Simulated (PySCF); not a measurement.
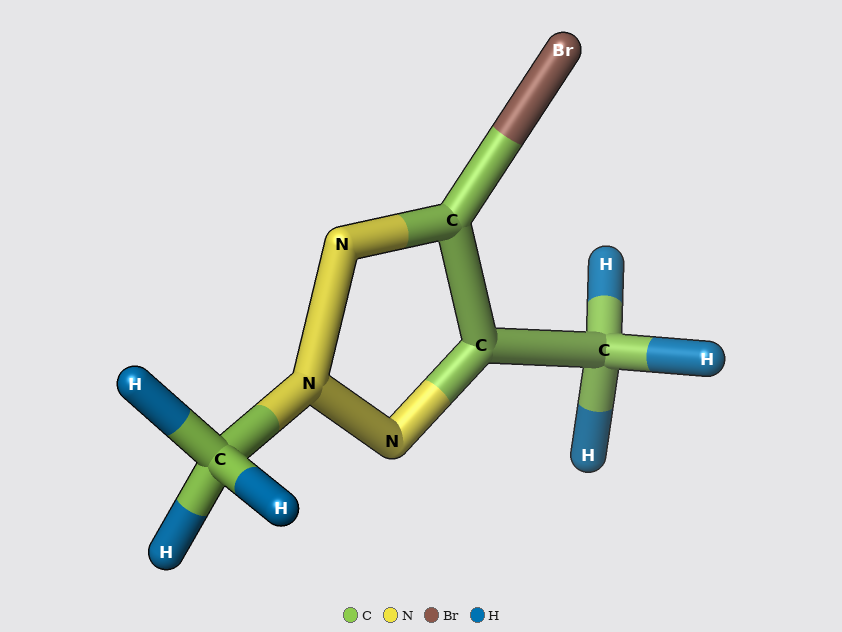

The picture shows a molecular structure as a stick model.

Geometry: a frame of a GFN2-xTB molecular-dynamics simulation, not a minimum.

Identify the structure.

Formula C₄H₆BrN₃. As SMILES it reads `Cc1nn(C)nc1Br`. Independent rings (smallest set): 1 of 5 members, 1 of them aromatic. Among its groups: C–Br bond. Coordination, clear cases only: 2 C tetrahedral; 2 C trigonal planar; 2 N bent.

The PBE0/pcSseg-1 NMR shielding run behind this (14 atoms in its input) took 68 s on one thread (processor not recorded).
